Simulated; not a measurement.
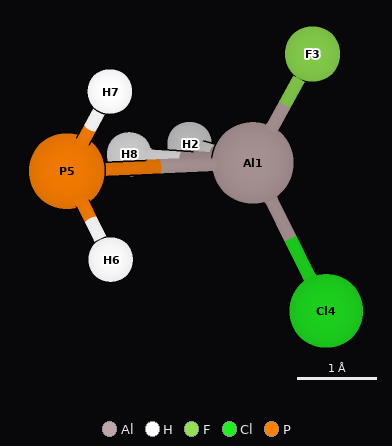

**Figure 1.** The input geometry (ball-and-stick view, seen at a tilt; atoms are numbered from 1 in the order of the input). Sticks mark near contacts.

Molecular dynamics, with input and output: AlPH4ClF (part 1 of 3)

- system: AlPH4ClF
- method: RKS PBE0-D4/6-31G*

It belongs to a series of runs on one base structure; here: dynamics from the highest image of the converged band. Figures and captions count atoms from 1; the log counts them from 0 in places.

## Input file
```yaml
crystal:
  periodic: [false, false, false]
  atoms:
    - { symbol: Al, position_ang: [-0.021043, -0.405355, 0.056148] }
    - { symbol: H, position_ang: [-0.250921, 0.205825, 1.638348] }
    - { symbol: F, position_ang: [1.518233, -0.137431, -0.474852] }
    - { symbol: Cl, position_ang: [-1.711037, -0.005713, -1.109473] }
    - { symbol: P, position_ang: [-0.185731, -2.634531, 1.227107] }
    - { symbol: H, position_ang: [-1.033635, -2.891268, 0.117633] }
    - { symbol: H, position_ang: [1.053761, -2.794073, 0.551662] }
    - { symbol: H, position_ang: [-0.272428, -0.911553, 1.675328] }
basis:
  gaussian: { orbitals: "6-31G*" }
hamiltonian:
  xc: pbe0
  dispersion: d4
md:
  timestep: 0.5
  n_steps: 200
  ensemble: nve
  temperature: 100.0
  initial_velocities: maxwell_boltzmann
  seed: 6232
```

Launch command:
```bash
dft run input.yaml --threads 1 --pin off --max-ram 2048MiB --backend cpu --events-out ev --progress --plain --runs-dir out
```

## The program's output
```
Engine: dft, aarch64-unknown-linux-gnu
Functional definition: PBE0
  parameter a = 0.25
  parameter kappa = 0.804
  parameter beta = 0.06672455060314922
  exchange = (1 - a)*pbe_x(kappa = kappa, mu = beta*pi^2/3) + a*exact_x
  correlation = pbe_c(beta = beta)
807 factors; integrals over basis functions are off by at most 5.4e-4 eV
mean field evaluation 1: about -31175.3890 eV, gradient 3.5e1 eV
mean field evaluation 2: about -31172.5636 eV, gradient 5.6e1 eV
mean field evaluation 4: about -31177.4768 eV, gradient 1.1e0 eV
mean field evaluation 8: about -31177.4979 eV, gradient 2.3e-2 eV
mean field -31177.49790198 eV, -1145.7519150306 hartree, gradient 3.5e-5 eV, S^2 0.000000; 0 other end points of the search recorded, 0 dependent functions left out
the calculation of the forces begins
reference -31177.49793573 eV, -1145.7519162711 hartree; 29, 29 occupied and 51, 51 virtual orbitals, 807 factors
md step     0: t =     0.00 fs  T =   100.0 K  F+E_penalty+E_count = -31177.66121530 eV  E_kin = 0.077556 eV  conserved = -31177.58365930 eV  (24 SCF iters)
these checks for a lower state are left out or cut short: starts, cluster_reference, orbital_swaps, neighbouring_geometries, increment
807 factors; integrals over basis functions are off by at most 5.3e-4 eV
mean field evaluation 16: about -31177.4966 eV, gradient 2.9e-1 eV
mean field -31177.49703662 eV, -1145.7518832293 hartree, gradient 1.0e-5 eV, S^2 0.000000; 0 other end points of the search recorded, 0 dependent functions left out
the calculation of the forces begins
reference -31177.49707039 eV, -1145.7518844704 hartree; 29, 29 occupied and 51, 51 virtual orbitals, 807 factors
md step     1: t =     0.50 fs  T =    98.9 K  F+E_penalty+E_count = -31177.66036953 eV  E_kin = 0.076720 eV  conserved = -31177.58364945 eV  (23 SCF iters)
[... from here on the SCF iterations and repeated set-up lines of each step are left out, up to the last step ...]
md step     2: t =     1.00 fs  T =    95.7 K  F+E_penalty+E_count = -31177.65782048 eV  E_kin = 0.074201 eV  conserved = -31177.58361902 eV  (23 SCF iters)
md step     3: t =     1.50 fs  T =    90.9 K  F+E_penalty+E_count = -31177.65404795 eV  E_kin = 0.070473 eV  conserved = -31177.58357495 eV  (23 SCF iters)
md step     4: t =     2.00 fs  T =    85.4 K  F+E_penalty+E_count = -31177.64974786 eV  E_kin = 0.066222 eV  conserved = -31177.58352621 eV  (22 SCF iters)
md step     5: t =     2.50 fs  T =    80.2 K  F+E_penalty+E_count = -31177.64568849 eV  E_kin = 0.062205 eV  conserved = -31177.58348324 eV  (22 SCF iters)
md step     6: t =     3.00 fs  T =    76.2 K  F+E_penalty+E_count = -31177.64254804 eV  E_kin = 0.059093 eV  conserved = -31177.58345493 eV  (22 SCF iters)
md step     7: t =     3.50 fs  T =    73.9 K  F+E_penalty+E_count = -31177.64077351 eV  E_kin = 0.057327 eV  conserved = -31177.58344667 eV  (22 SCF iters)
md step     8: t =     4.00 fs  T =    73.5 K  F+E_penalty+E_count = -31177.64049366 eV  E_kin = 0.057034 eV  conserved = -31177.58345968 eV  (22 SCF iters)
md step     9: t =     4.50 fs  T =    74.8 K  F+E_penalty+E_count = -31177.64150412 eV  E_kin = 0.058014 eV  conserved = -31177.58348993 eV  (22 SCF iters)
md step    10: t =     5.00 fs  T =    77.1 K  F+E_penalty+E_count = -31177.64332870 eV  E_kin = 0.059799 eV  conserved = -31177.58352991 eV  (22 SCF iters)
md step    11: t =     5.50 fs  T =    79.6 K  F+E_penalty+E_count = -31177.64533638 eV  E_kin = 0.061766 eV  conserved = -31177.58357052 eV  (22 SCF iters)
md step    12: t =     6.00 fs  T =    81.6 K  F+E_penalty+E_count = -31177.64688419 eV  E_kin = 0.063282 eV  conserved = -31177.58360264 eV  (23 SCF iters)
md step    13: t =     6.50 fs  T =    82.3 K  F+E_penalty+E_count = -31177.64745698 eV  E_kin = 0.063836 eV  conserved = -31177.58362068 eV  (22 SCF iters)
md step    14: t =     7.00 fs  T =    81.4 K  F+E_penalty+E_count = -31177.64677026 eV  E_kin = 0.063150 eV  conserved = -31177.58362031 eV  (22 SCF iters)
md step    15: t =     7.50 fs  T =    78.9 K  F+E_penalty+E_count = -31177.64483063 eV  E_kin = 0.061229 eV  conserved = -31177.58360130 eV  (23 SCF iters)
md step    16: t =     8.00 fs  T =    75.3 K  F+E_penalty+E_count = -31177.64193841 eV  E_kin = 0.058371 eV  conserved = -31177.58356776 eV  (23 SCF iters)
md step    17: t =     8.50 fs  T =    71.1 K  F+E_penalty+E_count = -31177.63863216 eV  E_kin = 0.055107 eV  conserved = -31177.58352484 eV  (23 SCF iters)
md step    18: t =     9.00 fs  T =    67.2 K  F+E_penalty+E_count = -31177.63559276 eV  E_kin = 0.052112 eV  conserved = -31177.58348098 eV  (23 SCF iters)
md step    19: t =     9.50 fs  T =    64.6 K  F+E_penalty+E_count = -31177.63351247 eV  E_kin = 0.050067 eV  conserved = -31177.58344503 eV  (23 SCF iters)
md step    20: t =    10.00 fs  T =    63.9 K  F+E_penalty+E_count = -31177.63295929 eV  E_kin = 0.049535 eV  conserved = -31177.58342388 eV  (23 SCF iters)
md step    21: t =    10.50 fs  T =    65.6 K  F+E_penalty+E_count = -31177.63426643 eV  E_kin = 0.050845 eV  conserved = -31177.58342140 eV  (25 SCF iters)
md step    22: t =    11.00 fs  T =    69.7 K  F+E_penalty+E_count = -31177.63747246 eV  E_kin = 0.054035 eV  conserved = -31177.58343704 eV  (23 SCF iters)
md step    23: t =    11.50 fs  T =    75.9 K  F+E_penalty+E_count = -31177.64233100 eV  E_kin = 0.058865 eV  conserved = -31177.58346590 eV  (23 SCF iters)
md step    24: t =    12.00 fs  T =    83.7 K  F+E_penalty+E_count = -31177.64838958 eV  E_kin = 0.064890 eV  conserved = -31177.58349942 eV  (24 SCF iters)
md step    25: t =    12.50 fs  T =    92.3 K  F+E_penalty+E_count = -31177.65512210 eV  E_kin = 0.071594 eV  conserved = -31177.58352784 eV  (24 SCF iters)
md step    26: t =    13.00 fs  T =   101.3 K  F+E_penalty+E_count = -31177.66208357 eV  E_kin = 0.078541 eV  conserved = -31177.58354215 eV  (24 SCF iters)
md step    27: t =    13.50 fs  T =   110.3 K  F+E_penalty+E_count = -31177.66905381 eV  E_kin = 0.085518 eV  conserved = -31177.58353566 eV  (24 SCF iters)
md step    28: t =    14.00 fs  T =   119.4 K  F+E_penalty+E_count = -31177.67614146 eV  E_kin = 0.092635 eV  conserved = -31177.58350651 eV  (23 SCF iters)
md step    29: t =    14.50 fs  T =   129.4 K  F+E_penalty+E_count = -31177.68382268 eV  E_kin = 0.100366 eV  conserved = -31177.58345705 eV  (23 SCF iters)
md step    30: t =    15.00 fs  T =   141.2 K  F+E_penalty+E_count = -31177.69290716 eV  E_kin = 0.109513 eV  conserved = -31177.58339379 eV  (23 SCF iters)
md step    31: t =    15.50 fs  T =   156.1 K  F+E_penalty+E_count = -31177.70443128 eV  E_kin = 0.121103 eV  conserved = -31177.58332870 eV  (29 SCF iters)
md step    32: t =    16.00 fs  T =   175.6 K  F+E_penalty+E_count = -31177.71948250 eV  E_kin = 0.136206 eV  conserved = -31177.58327614 eV  (29 SCF iters)
md step    33: t =    16.50 fs  T =   200.8 K  F+E_penalty+E_count = -31177.73897946 eV  E_kin = 0.155727 eV  conserved = -31177.58325266 eV  (29 SCF iters)
md step    34: t =    17.00 fs  T =   232.3 K  F+E_penalty+E_count = -31177.76342636 eV  E_kin = 0.180151 eV  conserved = -31177.58327509 eV  (29 SCF iters)
md step    35: t =    17.50 fs  T =   269.9 K  F+E_penalty+E_count = -31177.79266843 eV  E_kin = 0.209309 eV  conserved = -31177.58335920 eV  (29 SCF iters)
md step    36: t =    18.00 fs  T =   312.2 K  F+E_penalty+E_count = -31177.82567276 eV  E_kin = 0.242155 eV  conserved = -31177.58351785 eV  (29 SCF iters)
md step    37: t =    18.50 fs  T =   356.7 K  F+E_penalty+E_count = -31177.86036537 eV  E_kin = 0.276609 eV  conserved = -31177.58375642 eV  (29 SCF iters)
md step    38: t =    19.00 fs  T =   399.1 K  F+E_penalty+E_count = -31177.89358535 eV  E_kin = 0.309518 eV  conserved = -31177.58406687 eV  (28 SCF iters)
md step    39: t =    19.50 fs  T =   434.3 K  F+E_penalty+E_count = -31177.92125928 eV  E_kin = 0.336845 eV  conserved = -31177.58441474 eV  (28 SCF iters, 3 dispersion substeps)
md step    40: t =    20.00 fs  T =   456.7 K  F+E_penalty+E_count = -31177.93896568 eV  E_kin = 0.354236 eV  conserved = -31177.58472938 eV  (28 SCF iters, 3 dispersion substeps)
md step    41: t =    20.50 fs  T =   461.8 K  F+E_penalty+E_count = -31177.94303485 eV  E_kin = 0.358135 eV  conserved = -31177.58489979 eV  (24 SCF iters, 3 dispersion substeps)
md step    42: t =    21.00 fs  T =   447.9 K  F+E_penalty+E_count = -31177.93216962 eV  E_kin = 0.347363 eV  conserved = -31177.58480616 eV  (27 SCF iters, 3 dispersion substeps)
md step    43: t =    21.50 fs  T =   418.7 K  F+E_penalty+E_count = -31177.90913290 eV  E_kin = 0.324752 eV  conserved = -31177.58438091 eV  (27 SCF iters, 3 dispersion substeps)
md step    44: t =    22.00 fs  T =   384.1 K  F+E_penalty+E_count = -31177.88155602 eV  E_kin = 0.297864 eV  conserved = -31177.58369238 eV  (27 SCF iters, 3 dispersion substeps)
md step    45: t =    22.50 fs  T =   358.1 K  F+E_penalty+E_count = -31177.86071059 eV  E_kin = 0.277734 eV  conserved = -31177.58297691 eV  (27 SCF iters, 3 dispersion substeps)
md step    46: t =    23.00 fs  T =   355.0 K  F+E_penalty+E_count = -31177.85787273 eV  E_kin = 0.275321 eV  conserved = -31177.58255209 eV  (23 SCF iters, 3 dispersion substeps)
md step    47: t =    23.50 fs  T =   382.9 K  F+E_penalty+E_count = -31177.87962269 eV  E_kin = 0.296994 eV  conserved = -31177.58262838 eV  (23 SCF iters, 3 dispersion substeps)
md step    48: t =    24.00 fs  T =   440.5 K  F+E_penalty+E_count = -31177.92477330 eV  E_kin = 0.341606 eV  conserved = -31177.58316755 eV  (22 SCF iters, 3 dispersion substeps)
md step    49: t =    24.50 fs  T =   517.1 K  F+E_penalty+E_count = -31177.98493516 eV  E_kin = 0.401020 eV  conserved = -31177.58391558 eV  (28 SCF iters, 3 dispersion substeps)
md step    50: t =    25.00 fs  T =   597.9 K  F+E_penalty+E_count = -31178.04826024 eV  E_kin = 0.463684 eV  conserved = -31177.58457649 eV  (28 SCF iters, 3 dispersion substeps)
md step    51: t =    25.50 fs  T =   669.1 K  F+E_penalty+E_count = -31178.10390732 eV  E_kin = 0.518940 eV  conserved = -31177.58496740 eV  (28 SCF iters, 3 dispersion substeps)
md step    52: t =    26.00 fs  T =   721.9 K  F+E_penalty+E_count = -31178.14494053 eV  E_kin = 0.559880 eV  conserved = -31177.58506007 eV  (28 SCF iters, 3 dispersion substeps)
md step    53: t =    26.50 fs  T =   753.1 K  F+E_penalty+E_count = -31178.16897595 eV  E_kin = 0.584051 eV  conserved = -31177.58492457 eV  (28 SCF iters, 3 dispersion substeps)
md step    54: t =    27.00 fs  T =   764.1 K  F+E_penalty+E_count = -31178.17727459 eV  E_kin = 0.592614 eV  conserved = -31177.58466102 eV  (28 SCF iters, 3 dispersion substeps)
md step    55: t =    27.50 fs  T =   759.4 K  F+E_penalty+E_count = -31178.17329926 eV  E_kin = 0.588946 eV  conserved = -31177.58435307 eV  (28 SCF iters, 3 dispersion substeps)
md step    56: t =    28.00 fs  T =   744.5 K  F+E_penalty+E_count = -31178.16143678 eV  E_kin = 0.577384 eV  conserved = -31177.58405309 eV  (28 SCF iters, 3 dispersion substeps)
md step    57: t =    28.50 fs  T =   725.1 K  F+E_penalty+E_count = -31178.14613678 eV  E_kin = 0.562348 eV  conserved = -31177.58378894 eV  (28 SCF iters, 3 dispersion substeps)
md step    58: t =    29.00 fs  T =   706.4 K  F+E_penalty+E_count = -31178.13142580 eV  E_kin = 0.547854 eV  conserved = -31177.58357160 eV  (28 SCF iters, 3 dispersion substeps)
md step    59: t =    29.50 fs  T =   692.8 K  F+E_penalty+E_count = -31178.12067579 eV  E_kin = 0.537270 eV  conserved = -31177.58340574 eV  (25 SCF iters, 3 dispersion substeps)
md step    60: t =    30.00 fs  T =   687.5 K  F+E_penalty+E_count = -31178.11649938 eV  E_kin = 0.533207 eV  conserved = -31177.58329196 eV  (23 SCF iters, 3 dispersion substeps)
md step    61: t =    30.50 fs  T =   693.0 K  F+E_penalty+E_count = -31178.12070628 eV  E_kin = 0.537475 eV  conserved = -31177.58323080 eV  (23 SCF iters, 3 dispersion substeps)
md step    62: t =    31.00 fs  T =   710.5 K  F+E_penalty+E_count = -31178.13427537 eV  E_kin = 0.551052 eV  conserved = -31177.58322377 eV  (23 SCF iters, 3 dispersion substeps)
md step    63: t =    31.50 fs  T =   740.2 K  F+E_penalty+E_count = -31178.15732466 eV  E_kin = 0.574051 eV  conserved = -31177.58327364 eV  (23 SCF iters, 3 dispersion substeps)
md step    64: t =    32.00 fs  T =   781.0 K  F+E_penalty+E_count = -31178.18907059 eV  E_kin = 0.605685 eV  conserved = -31177.58338546 eV  (28 SCF iters, 3 dispersion substeps)
md step    65: t =    32.50 fs  T =   830.6 K  F+E_penalty+E_count = -31178.22777360 eV  E_kin = 0.644210 eV  conserved = -31177.58356334 eV  (28 SCF iters, 3 dispersion substeps)
md step    66: t =    33.00 fs  T =   885.7 K  F+E_penalty+E_count = -31178.27069648 eV  E_kin = 0.686888 eV  conserved = -31177.58380887 eV  (28 SCF iters, 3 dispersion substeps)
md step    67: t =    33.50 fs  T =   941.3 K  F+E_penalty+E_count = -31178.31412254 eV  E_kin = 0.730009 eV  conserved = -31177.58411369 eV  (28 SCF iters, 3 dispersion substeps)
md step    68: t =    34.00 fs  T =   991.7 K  F+E_penalty+E_count = -31178.35353752 eV  E_kin = 0.769087 eV  conserved = -31177.58445053 eV  (28 SCF iters, 3 dispersion substeps)
md step    69: t =    34.50 fs  T =  1030.7 K  F+E_penalty+E_count = -31178.38411343 eV  E_kin = 0.799352 eV  conserved = -31177.58476095 eV  (28 SCF iters, 3 dispersion substeps)
md step    70: t =    35.00 fs  T =  1053.0 K  F+E_penalty+E_count = -31178.40164508 eV  E_kin = 0.816692 eV  conserved = -31177.58495281 eV  (28 SCF iters, 3 dispersion substeps)
md step    71: t =    35.50 fs  T =  1056.1 K  F+E_penalty+E_count = -31178.40396208 eV  E_kin = 0.819046 eV  conserved = -31177.58491605 eV  (28 SCF iters, 3 dispersion substeps)
md step    72: t =    36.00 fs  T =  1041.8 K  F+E_penalty+E_count = -31178.39253425 eV  E_kin = 0.807967 eV  conserved = -31177.58456773 eV  (27 SCF iters, 3 dispersion substeps)
md step    73: t =    36.50 fs  T =  1018.1 K  F+E_penalty+E_count = -31178.37354344 eV  E_kin = 0.789612 eV  conserved = -31177.58393169 eV  (28 SCF iters, 3 dispersion substeps)
md step    74: t =    37.00 fs  T =   998.1 K  F+E_penalty+E_count = -31178.35731691 eV  E_kin = 0.774121 eV  conserved = -31177.58319548 eV  (28 SCF iters, 3 dispersion substeps)
md step    75: t =    37.50 fs  T =   996.3 K  F+E_penalty+E_count = -31178.35536562 eV  E_kin = 0.772692 eV  conserved = -31177.58267356 eV  (28 SCF iters, 3 dispersion substeps)
md step    76: t =    38.00 fs  T =  1022.5 K  F+E_penalty+E_count = -31178.37568273 eV  E_kin = 0.793040 eV  conserved = -31177.58264255 eV  (28 SCF iters, 3 dispersion substeps)
md step    77: t =    38.50 fs  T =  1077.4 K  F+E_penalty+E_count = -31178.41871532 eV  E_kin = 0.835562 eV  conserved = -31177.58315311 eV  (28 SCF iters, 3 dispersion substeps)
md step    78: t =    39.00 fs  T =  1151.0 K  F+E_penalty+E_count = -31178.47667451 eV  E_kin = 0.892692 eV  conserved = -31177.58398232 eV  (25 SCF iters, 3 dispersion substeps)
md step    79: t =    39.50 fs  T =  1227.5 K  F+E_penalty+E_count = -31178.53680517 eV  E_kin = 0.952022 eV  conserved = -31177.58478319 eV  (28 SCF iters, 3 dispersion substeps)
md step    80: t =    40.00 fs  T =  1291.0 K  F+E_penalty+E_count = -31178.58653495 eV  E_kin = 1.001250 eV  conserved = -31177.58528542 eV  (28 SCF iters, 3 dispersion substeps)
md step    81: t =    40.50 fs  T =  1330.9 K  F+E_penalty+E_count = -31178.61760172 eV  E_kin = 1.032203 eV  conserved = -31177.58539879 eV  (28 SCF iters, 3 dispersion substeps)
md step    82: t =    41.00 fs  T =  1344.1 K  F+E_penalty+E_count = -31178.62759456 eV  E_kin = 1.042409 eV  conserved = -31177.58518525 eV  (28 SCF iters, 3 dispersion substeps)
md step    83: t =    41.50 fs  T =  1333.8 K  F+E_penalty+E_count = -31178.61919043 eV  E_kin = 1.034412 eV  conserved = -31177.58477828 eV  (28 SCF iters, 3 dispersion substeps)
md step    84: t =    42.00 fs  T =  1307.3 K  F+E_penalty+E_count = -31178.59823163 eV  E_kin = 1.013920 eV  conserved = -31177.58431126 eV  (28 SCF iters, 3 dispersion substeps)
md step    85: t =    42.50 fs  T =  1273.7 K  F+E_penalty+E_count = -31178.57170450 eV  E_kin = 0.987823 eV  conserved = -31177.58388176 eV  (28 SCF iters, 3 dispersion substeps)
md step    86: t =    43.00 fs  T =  1241.2 K  F+E_penalty+E_count = -31178.54619648 eV  E_kin = 0.962650 eV  conserved = -31177.58354611 eV  (28 SCF iters, 3 dispersion substeps)
md step    87: t =    43.50 fs  T =  1216.7 K  F+E_penalty+E_count = -31178.52697000 eV  E_kin = 0.943646 eV  conserved = -31177.58332373 eV  (28 SCF iters, 3 dispersion substeps)
md step    88: t =    44.00 fs  T =  1204.8 K  F+E_penalty+E_count = -31178.51757637 eV  E_kin = 0.934363 eV  conserved = -31177.58321305 eV  (23 SCF iters, 3 dispersion substeps)
md step    89: t =    44.50 fs  T =  1207.7 K  F+E_penalty+E_count = -31178.51982947 eV  E_kin = 0.936629 eV  conserved = -31177.58320070 eV  (23 SCF iters, 3 dispersion substeps)
md step    90: t =    45.00 fs  T =  1225.8 K  F+E_penalty+E_count = -31178.53397782 eV  E_kin = 0.950707 eV  conserved = -31177.58327042 eV  (23 SCF iters, 3 dispersion substeps)
md step    91: t =    45.50 fs  T =  1257.8 K  F+E_penalty+E_count = -31178.55893577 eV  E_kin = 0.975527 eV  conserved = -31177.58340883 eV  (23 SCF iters, 3 dispersion substeps)
md step    92: t =    46.00 fs  T =  1300.8 K  F+E_penalty+E_count = -31178.59248673 eV  E_kin = 1.008874 eV  conserved = -31177.58361241 eV  (28 SCF iters, 3 dispersion substeps)
md step    93: t =    46.50 fs  T =  1350.7 K  F+E_penalty+E_count = -31178.63139690 eV  E_kin = 1.047522 eV  conserved = -31177.58387449 eV  (28 SCF iters, 3 dispersion substeps)
md step    94: t =    47.00 fs  T =  1402.0 K  F+E_penalty+E_count = -31178.67149767 eV  E_kin = 1.087303 eV  conserved = -31177.58419508 eV  (28 SCF iters, 3 dispersion substeps)
md step    95: t =    47.50 fs  T =  1448.2 K  F+E_penalty+E_count = -31178.70776364 eV  E_kin = 1.123199 eV  conserved = -31177.58456487 eV  (28 SCF iters, 3 dispersion substeps)
md step    96: t =    48.00 fs  T =  1482.3 K  F+E_penalty+E_count = -31178.73455309 eV  E_kin = 1.149605 eV  conserved = -31177.58494792 eV  (28 SCF iters, 3 dispersion substeps)
md step    97: t =    48.50 fs  T =  1496.9 K  F+E_penalty+E_count = -31178.74621994 eV  E_kin = 1.160946 eV  conserved = -31177.58527376 eV  (25 SCF iters, 3 dispersion substeps)
md step    98: t =    49.00 fs  T =  1486.5 K  F+E_penalty+E_count = -31178.73827410 eV  E_kin = 1.152847 eV  conserved = -31177.58542705 eV  (28 SCF iters, 3 dispersion substeps)
md step    99: t =    49.50 fs  T =  1449.1 K  F+E_penalty+E_count = -31178.70914142 eV  E_kin = 1.123869 eV  conserved = -31177.58527257 eV  (28 SCF iters, 3 dispersion substeps)
md step   100: t =    50.00 fs  T =  1389.2 K  F+E_penalty+E_count = -31178.66211942 eV  E_kin = 1.077397 eV  conserved = -31177.58472208 eV  (28 SCF iters, 3 dispersion substeps)
md step   101: t =    50.50 fs  T =  1318.6 K  F+E_penalty+E_count = -31178.60649513 eV  E_kin = 1.022658 eV  conserved = -31177.58383734 eV  (28 SCF iters, 3 dispersion substeps)
md step   102: t =    51.00 fs  T =  1255.2 K  F+E_penalty+E_count = -31178.55635993 eV  E_kin = 0.973466 eV  conserved = -31177.58289344 eV  (28 SCF iters, 3 dispersion substeps)
md step   103: t =    51.50 fs  T =  1217.2 K  F+E_penalty+E_count = -31178.52632558 eV  E_kin = 0.944026 eV  conserved = -31177.58229939 eV  (28 SCF iters, 3 dispersion substeps)
md step   104: t =    52.00 fs  T =  1216.0 K  F+E_penalty+E_count = -31178.52544533 eV  E_kin = 0.943087 eV  conserved = -31177.58235835 eV  (23 SCF iters, 3 dispersion substeps)
```

A run of the PBE0-D4/6-31G* dynamics calculation behind this (8 atoms in its input) took 13 min on one thread of Arm Neoverse V2, with a peak memory of 0.16 GiB. The host was shared, and the program was a development build.
